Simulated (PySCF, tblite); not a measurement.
# C3H12BrPSi3: geometry, infrared bands and NMR shifts

Aim: predict the infrared bands and NMR shifts of C3H12BrPSi3 (`[SiH3]P1[SiH2]CCC[Si@@H]1Br`).

The runs use tblite 0.8.0 and PySCF 2.14.0, with density-fitted response routines of our own; the level of theory stands in each step. All values are computed, except where a source is named. Atoms count from 0, in the outputs and in this text.

## 1. The starting structure

20 atoms, charge 0, multiplicity 1; geometry from: force field or distance geometry start.

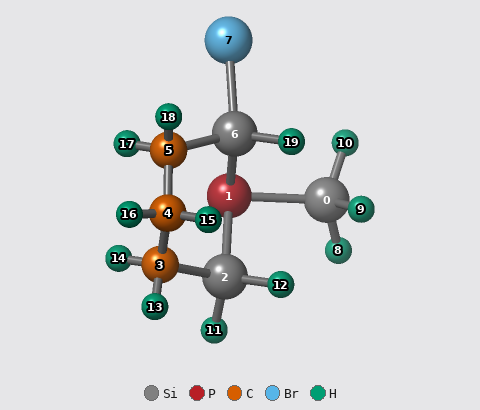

As it starts; silicon grey, phosphorus red, carbon orange, bromine blue, hydrogen teal, atoms numbered; sticks join atoms by distance.

## 2. Relaxing the molecule with GFN2-xTB

Job settings and geometry (Å):

```
{"job": {"kind": "relax", "xc": "GFN2-xTB", "basis": "xTB"}, "charge": 0, "multiplicity": 1}
Si     3.106400    -0.439100    -0.202200
P      1.228100    -0.092000    -1.312000
Si     0.042000    -1.651600    -0.295900
C     -1.752700    -1.071500    -0.356600
C     -2.074800     0.200500     0.445100
C     -1.410000     1.467800    -0.124200
Si     0.466800     1.524700    -0.027100
Br     1.182800     3.465800    -0.801700
H      3.701200    -1.714800    -0.660800
H      2.849100    -0.510500     1.263000
H      4.030300     0.674700    -0.487800
H      0.198600    -2.933700    -1.018800
H      0.444000    -1.806700     1.123500
H     -2.364000    -1.890400     0.056400
H     -2.066100    -0.943500    -1.390100
H     -1.809800     0.073200     1.507500
H     -3.159500     0.356100     0.412500
H     -1.720100     1.605200    -1.162900
H     -1.794600     2.331800     0.442600
H      0.897200     1.364700     1.393300
```

Command:

```sh
> OMP_NUM_THREADS=1 python probes_run.py task.json out
```

This one command runs all jobs of the session in turn.

The program printed:

```text
step      E/eV     max force
  0    -663.74446    0.794
  1    -663.78262    0.491
  2    -663.80476    0.295
  3    -663.81426    0.286
  4    -663.82962    0.266
  5    -663.83838    0.243
  6    -663.84499    0.150
  7    -663.84912    0.140
  8    -663.85242    0.143
  9    -663.85492    0.138
 10    -663.85716    0.139
 11    -663.85955    0.150
 12    -663.86228    0.145
 13    -663.86518    0.153
 14    -663.86791    0.125
 15    -663.87017    0.110
 16    -663.87225    0.130
 17    -663.87453    0.137
 18    -663.87672    0.143
 19    -663.87849    0.105
 20    -663.87982    0.107
 21    -663.88096    0.112
 22    -663.88218    0.094
 23    -663.88334    0.108
 24    -663.88417    0.078
 25    -663.88469    0.045
 26    -663.88511    0.055
 27    -663.88558    0.064
 28    -663.88609    0.053
 29    -663.88649    0.045
 30    -663.88674    0.034
 31    -663.88693    0.031
 32    -663.88712    0.029
 33    -663.88732    0.034
 34    -663.88748    0.026
 35    -663.88757    0.024
 36    -663.88766    0.022
 37    -663.88778    0.029
 38    -663.88794    0.038
 39    -663.88810    0.034
 40    -663.88824    0.027
 41    -663.88834    0.021
 42    -663.88841    0.023
 43    -663.88846    0.019
 44    -663.88850    0.013
 45    -663.88853    0.013
 46    -663.88857    0.013
 47    -663.88860    0.016
 48    -663.88863    0.015
 49    -663.88865    0.014
 50    -663.88868    0.015
 51    -663.88871    0.015
 52    -663.88874    0.011
 53    -663.88877    0.009
```

Along the way: (not every step is listed)

| step | energy from step 0 (eV) | largest force (eV/Å) |
| --- | --- | --- |
| 0 | 0.0000 | 0.7940 |
| 1 | -0.0382 | 0.4910 |
| 2 | -0.0603 | 0.2952 |
| 3 | -0.0698 | 0.2864 |
| 4 | -0.0852 | 0.2659 |
| 5 | -0.0939 | 0.2431 |
| 6 | -0.1005 | 0.1503 |
| 7 | -0.1047 | 0.1400 |
| 8 | -0.1080 | 0.1428 |
| 12 | -0.1178 | 0.1450 |
| 16 | -0.1278 | 0.1297 |
| 20 | -0.1354 | 0.1067 |
| 24 | -0.1397 | 0.0780 |
| 28 | -0.1416 | 0.0525 |
| 32 | -0.1427 | 0.0286 |
| 36 | -0.1432 | 0.0223 |
| 40 | -0.1438 | 0.0269 |
| 44 | -0.1440 | 0.0135 |
| 48 | -0.1442 | 0.0148 |
| 49 | -0.1442 | 0.0142 |
| 50 | -0.1442 | 0.0152 |
| 51 | -0.1442 | 0.0151 |
| 52 | -0.1443 | 0.0112 |
| 53 | -0.1443 | 0.0094 |

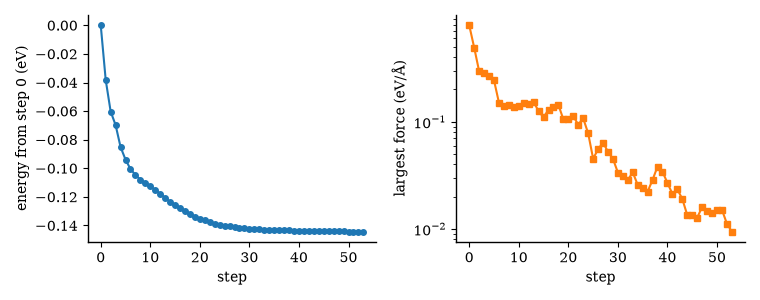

Energy and largest force along the relaxation.

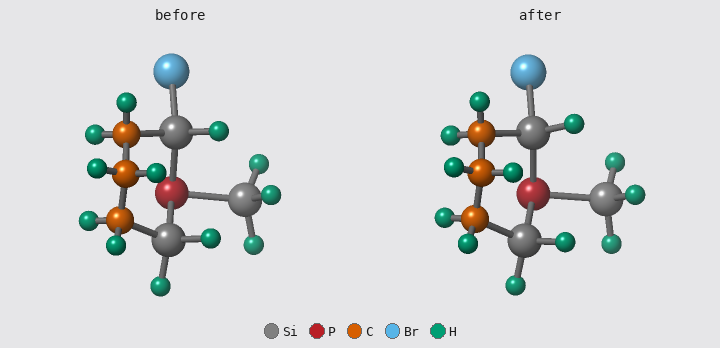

The geometry before (left) and after (right).

Close pairs (by a distance rule), those that changed most:

| bond | before (Å) | after (Å) | change (Å) |
| --- | --- | --- | --- |
| Si6–H19 | 1.493 | 1.467 | -0.026 |
| P1–Si2 | 2.207 | 2.229 | +0.022 |
| Si0–H9 | 1.489 | 1.467 | -0.022 |
| Si0–H8 | 1.480 | 1.459 | -0.022 |
| Si0–P1 | 2.209 | 2.230 | +0.020 |
| Si2–H11 | 1.480 | 1.461 | -0.019 |
| C5–Si6 | 1.880 | 1.899 | +0.018 |
| Si2–C3 | 1.887 | 1.905 | +0.018 |

The end geometry stands in the next job.

## 3. Harmonic vibrations with GFN2-xTB

Job settings and geometry (Å):

```
{"job": {"kind": "ir", "xc": "GFN2-xTB", "basis": "xTB"}, "charge": 0, "multiplicity": 1}
Si     3.282009    -0.441792    -0.197059
P      1.298216    -0.159797    -1.174709
Si    -0.022436    -1.701442    -0.252950
C     -1.810073    -1.053464    -0.364604
C     -2.109034     0.209723     0.445958
C     -1.460437     1.466147    -0.132875
Si     0.431089     1.483129     0.029159
Br     1.176178     3.412858    -0.783928
H      3.806216    -1.695380    -0.727900
H      3.144939    -0.522247     1.261470
H      4.087814     0.716765    -0.567921
H      0.151065    -2.925819    -1.030643
H      0.316956    -1.945554     1.156511
H     -2.475514    -1.848653    -0.023541
H     -2.065016    -0.868517    -1.410900
H     -1.783773     0.068643     1.481436
H     -3.193611     0.360505     0.468678
H     -1.740976     1.558636    -1.185963
H     -1.867722     2.344386     0.373790
H      0.828961     1.552551     1.439628
```

The program printed:

```text
mode    cm-1     km/mol
  1      37.6      1.59
  2      62.3      1.88
  3      78.7      1.01
  4      80.4      1.49
  5     111.2      2.99
  6     117.7      0.74
  7     139.7      1.10
  8     174.2      9.25
  9     221.5      4.25
 10     260.5      0.44
 11     382.7      4.76
 12     409.0     18.76
 13     448.4      3.75
 14     474.9     53.54
 15     484.1     16.43
 16     515.1     39.53
 17     527.7     40.80
 18     549.1    122.82
 19     566.0     80.01
 20     601.3     76.82
 21     637.5    154.11
 22     676.5    290.08
 23     703.1    285.80
 24     717.7     12.40
 25     746.0    324.39
 26     753.3    125.75
 27     756.9    146.77
 28     769.0    160.02
 29     777.6    378.91
 30     806.6    150.66
 31     951.0     10.36
 32     982.5     50.09
 33    1055.9      9.58
 34    1121.4      5.52
 35    1171.2     40.54
 36    1219.8      0.41
 37    1294.7      4.12
 38    1306.8      6.08
 39    1348.8      3.51
 40    1463.2      0.27
 41    1474.7      5.20
 42    1509.9      1.52
 43    2188.1     70.65
 44    2200.0     71.88
 45    2221.2    452.11
 46    2277.2    165.06
 47    2288.0    151.19
 48    2302.4    356.30
 49    2929.6     52.43
 50    2945.4      7.99
 51    2952.6     14.53
 52    2961.7     85.77
 53    2965.6     34.62
 54    2977.7     23.32
```

Which atoms move in the most intense modes:

| cm⁻¹ | km/mol | atoms |
| --- | --- | --- |
| 676 | 290.1 | H19 87 % |
| 703 | 285.8 | Si2 20 %, C3 15 %, Si6 14 % |
| 746 | 324.4 | H10 45 %, H8 45 % |
| 769 | 160.0 | H12 23 %, H10 22 %, H11 22 %, H9 22 % |
| 778 | 378.9 | H9 41 %, H8 20 %, H12 13 %, H11 11 % |
| 2221 | 452.1 | H9 71 %, H19 17 % |
| 2277 | 165.1 | H11 88 % |
| 2302 | 356.3 | H8 52 %, H10 42 % |

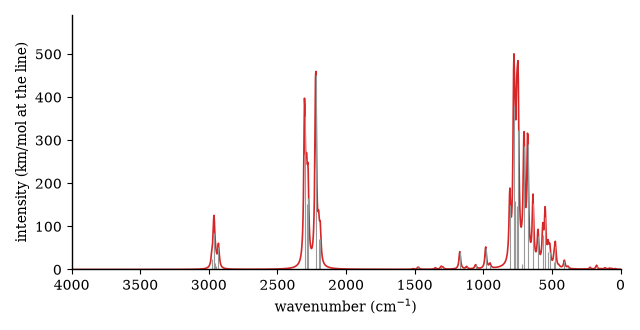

The infrared spectrum from these modes, unscaled. Lines are broadened to a width of 14 cm⁻¹ (Lorentzian).

## 4. NMR shieldings: PBE0/pcSseg-1

Settings changed since step 3:

```diff
@@ -1,2 +1,2 @@
-{"job": {"kind": "ir", "xc": "GFN2-xTB", "basis": "xTB"}, "charge": 0, "multiplicity": 1}
+{"job": {"kind": "nmr", "xc": "PBE0", "basis": "pcSseg-1"}, "charge": 0, "multiplicity": 1}
 Si     3.282009    -0.441792    -0.197059
```

Level: GIAO PBE0/pcSseg-1 NMR shielding, non-relativistic, gas phase.

The program printed:

```text
coarse grid: 78184 points
cycle   1  E = -3904.2906817719  dE = -5.952e-01  |g| = 7.790e-01  |ddm| = 4.237e+00
cycle   2  E = -3904.2823727938  dE =  8.309e-03  |g| = 5.438e-01  |ddm| = 9.070e-01
cycle   3  E = -3904.3344798641  dE = -5.211e-02  |g| = 1.774e-01  |ddm| = 6.764e-01
cycle   4  E = -3904.3428910153  dE = -8.411e-03  |g| = 3.078e-02  |ddm| = 2.162e-01
cycle   5  E = -3904.3430683330  dE = -1.773e-04  |g| = 8.930e-03  |ddm| = 4.589e-02
cycle   6  E = -3904.3430928511  dE = -2.452e-05  |g| = 1.984e-03  |ddm| = 1.600e-02
cycle   7  E = -3904.3430937850  dE = -9.339e-07  |g| = 5.733e-04  |ddm| = 3.421e-03
final grid: 158872 points
cycle   8  E = -3904.3430646935  dE = -7.222e-08  |g| = 7.284e-04  |ddm| = 3.347e-03
cycle   9  E = -3904.3430646171  dE =  7.639e-08  |g| = 9.264e-04  |ddm| = 2.148e-03
cycle  10  E = -3904.3430648172  dE = -2.000e-07  |g| = 6.542e-05  |ddm| = 1.206e-03
cycle  11  E = -3904.3430648184  dE = -1.222e-09  |g| = 1.147e-05  |ddm| = 1.023e-04
cycle  12  E = -3904.3430648184  dE = -3.274e-11  |g| = 3.784e-06  |ddm| = 2.277e-05
converged SCF energy = -3904.3430648184

GIAO shielding tensors (ppm)
atom      isotropic    diamagn.    paramagn.     s11        s22        s33       span
  0 Si     428.820     879.857    -451.038    388.815    436.231    461.412     72.597
  1 P      647.316     971.435    -324.119    593.194    635.569    713.185    119.990
  2 Si     396.680     880.857    -484.178    366.280    389.709    434.050     67.770
  3 C      172.520     252.587     -80.067    158.708    176.388    182.463     23.755
  4 C      161.446     247.414     -85.968    151.078    163.790    169.470     18.392
  5 C      160.280     253.248     -92.968    150.195    153.498    177.147     26.953
  6 Si     330.902     878.062    -547.160    273.315    354.531    364.859     91.544
  7 Br    2633.660    3124.993    -491.333   2495.333   2588.917   2816.730    321.397
  8 H       27.605      28.844      -1.239     23.519     24.941     34.355     10.836
  9 H       27.528      28.707      -1.179     23.590     26.029     32.966      9.376
 10 H       27.358      28.682      -1.325     22.748     26.185     33.140     10.392
 11 H       27.260      30.074      -2.814     22.872     24.920     33.989     11.117
 12 H       27.343      30.132      -2.789     23.617     25.798     32.614      8.996
 13 H       30.528      29.699       0.829     24.795     28.040     38.749     13.954
 14 H       30.927      31.526      -0.599     27.873     28.426     36.481      8.609
 15 H       30.161      31.322      -1.160     27.170     28.459     34.855      7.685
 16 H       29.359      29.253       0.106     22.545     28.067     37.465     14.919
 17 H       30.536      31.426      -0.890     26.875     30.303     34.429      7.554
 18 H       30.131      29.764       0.366     24.214     29.885     36.294     12.079
 19 H       25.929      29.320      -3.391     22.045     25.410     30.334      8.289
```

It took 2.9 min on 1 thread of Intel Xeon at 2.50GHz, shared host; peak memory 1.3 GiB.

Shifts follow as δ = σ(reference) − σ, with reference shieldings (ppm) from runs at the same level and on the same kind of geometry: 1H TMS 31.72, 13C TMS 186.9, 29Si TMS 349.2, 31P H3PO4 318.4, 79Br HBr 2622. The references are single molecules in the gas phase, so shifts against H2O, NH3, PH3, H3PO4 or CFCl3 are not on the usual liquid scales and can be off by tens of ppm. Atoms listed in one row are averaged.

| atoms | environment | σ (ppm) | δ (ppm) | δ scaled to CDCl3 |
| --- | --- | --- | --- | --- |
| C5 | sp3 CH2 bonded to Si | 160.3 | 26.6 | 24.1 |
| C4 | sp3 CH2 in a ring | 161.4 | 25.5 | 23.0 |
| C3 | sp3 CH2 bonded to Si | 172.5 | 14.4 | 12.1 |
| H19 | hydrogen on a silicon bonded to C, Br, P, in a 6-membered ring | 25.93 | 5.79 | – |
| H11 | hydrogen on a silicon bonded to C, P, in a 6-membered ring | 27.26 | 4.46 | – |
| H12 | hydrogen on a silicon bonded to C, P, in a 6-membered ring | 27.34 | 4.37 | – |
| H8, H9, H10 | hydrogen on a silicon bonded to P | 27.50 | 4.22 | – |
| H16 | hydrogen on an sp3 CH2 in a ring | 29.36 | 2.36 | 2.33 |
| H18 | hydrogen on an sp3 CH2 bonded to Si | 30.13 | 1.59 | 1.60 |
| H15 | hydrogen on an sp3 CH2 in a ring | 30.16 | 1.56 | 1.57 |
| H13 | hydrogen on an sp3 CH2 bonded to Si | 30.53 | 1.19 | 1.23 |
| H17 | hydrogen on an sp3 CH2 bonded to Si | 30.54 | 1.18 | 1.22 |
| H14 | hydrogen on an sp3 CH2 bonded to Si | 30.93 | 0.79 | 0.85 |
| Si6 | silicon bonded to C, Br, P, H, in a 6-membered ring | 330.9 | 18.3 | – |
| Si2 | silicon bonded to C, P, 2 H, in a 6-membered ring | 396.7 | -47.5 | – |
| Si0 | silicon bonded to P, 3 H | 428.8 | -79.7 | – |
| P1 | phosphorus bonded to 3 Si, in a 6-membered ring | 647.3 | -328.9 | – |
| Br7 | bromine bonded to Si | 2634 | -12 | – |

The scaled column applies a straight-line fit of computed shieldings to shifts measured in CDCl3, with any fitted terms for Cl, Br or S neighbours (root-mean-square error 0.16 ppm for H, 1.9 ppm for C).

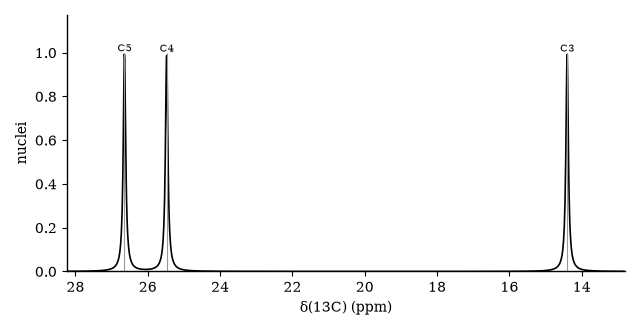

13C lines at the computed shifts, without couplings. Lines are broadened to a width of 0.08 ppm (Lorentzian).

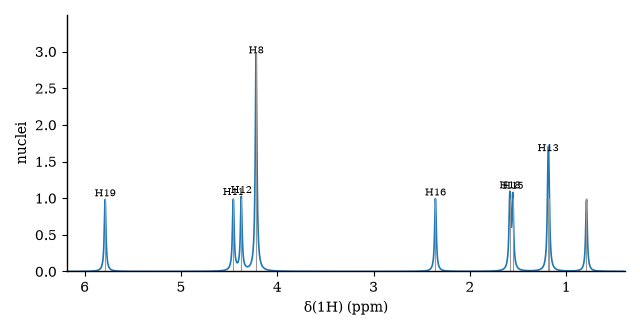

1H lines at the computed shifts, without couplings. Lines are broadened to a width of 0.02 ppm (Lorentzian).

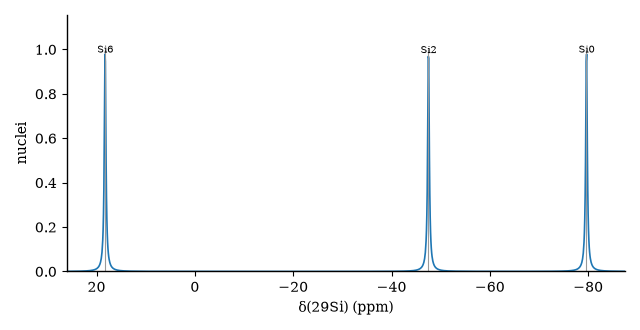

29Si lines at the computed shifts, without couplings. Lines are broadened to a width of 0.39 ppm (Lorentzian).

The run also stored atomic charges by several schemes (e):

| atoms | Mulliken | IAO | Hirshfeld | ESP fit |
| --- | --- | --- | --- | --- |
| Si0 | 0.36 | 0.43 | 0.26 | 0.35 |
| P1 | -0.53 | -0.34 | -0.12 | -0.37 |
| Si2 | 0.46 | 0.57 | 0.28 | 0.50 |
| C3 | -0.52 | -0.53 | -0.15 | -0.48 |
| C4 | -0.24 | -0.24 | -0.06 | 0.25 |
| C5 | -0.51 | -0.53 | -0.16 | -0.39 |
| Si6 | 0.70 | 0.67 | 0.28 | 0.17 |
| Br7 | -0.38 | -0.27 | -0.13 | -0.14 |

Hirshfeld charges:

Si0 0.26; P1 -0.12; Si2 0.28; C3 -0.15; C4 -0.06; C5 -0.16; Si6 0.28; Br7 -0.13; H8 -0.07; H9 -0.07; H10 -0.07; H11 -0.07; H12 -0.08; H13 0.04; H14 0.04; H15 0.04; H16 0.04; H17 0.04; H18 0.04; H19 -0.08

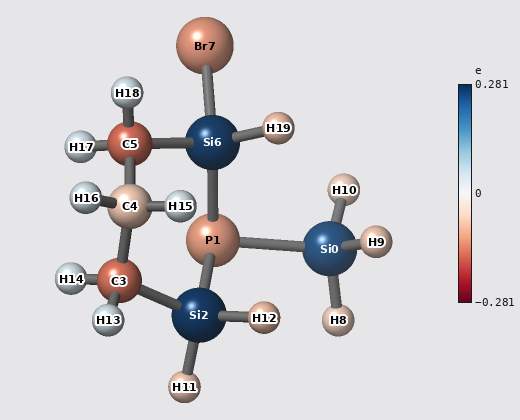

Hirshfeld charges, as colours on the atoms.

Mayer bond orders: Si0–P1 0.89, P1–Si2 0.90, Si2–C3 0.91, C3–C4 1.03, C4–C5 1.03, C5–Si6 0.92, Si6–Br7 0.90, Si6–P1 0.96.

Ring of atoms P1, Si2, C3, C4, C5, Si6: NICS(0) -2.8, NICS(1) -2.3, NICS(1)zz 5.0 ppm (means of both faces).

## 5. Summary of results

| quantity | value |
| --- | --- |
| strongest single infrared mode (GFN2-xTB) | 2221 cm⁻¹, 452 km/mol |
| zero-point energy (GFN2-xTB) | 85.3 kcal/mol |
| 13C shifts against TMS (PBE0/pcSseg-1) | 26.6, 25.5, 14.4 ppm |
| 1H shifts against TMS (PBE0/pcSseg-1, means over atoms taken as alike) | 5.79, 4.46, 4.37, 4.22, 2.36, 1.59, 1.56, 1.19, 1.18, 0.79 ppm |
| 29Si shifts against TMS (PBE0/pcSseg-1) | 18.3, -47.5, -79.7 ppm |
| 31P shifts against H3PO4 (PBE0/pcSseg-1) | -328.9 ppm |
| 79Br shifts against HBr (PBE0/pcSseg-1) | -12 ppm |

Relaxing lowered the energy by 0.144 eV in 53 steps; the close pair that moved most is Si6–H19, from 1.493 to 1.467 Å. No mode is imaginary among the 54: a minimum at this level. The strongest single mode, at 2221 cm⁻¹, moves mainly H9. Unscaled tight-binding wavenumbers are off by several per cent, some by more. Its intensities can rank the bands wrongly. At PBE0/pcSseg-1: The widest tensor belongs to Br7: span 321 ppm, with a paramagnetic part of -491 ppm. Spin-orbit coupling is left out, which matters for shieldings and couplings at and beside the heavy atoms.
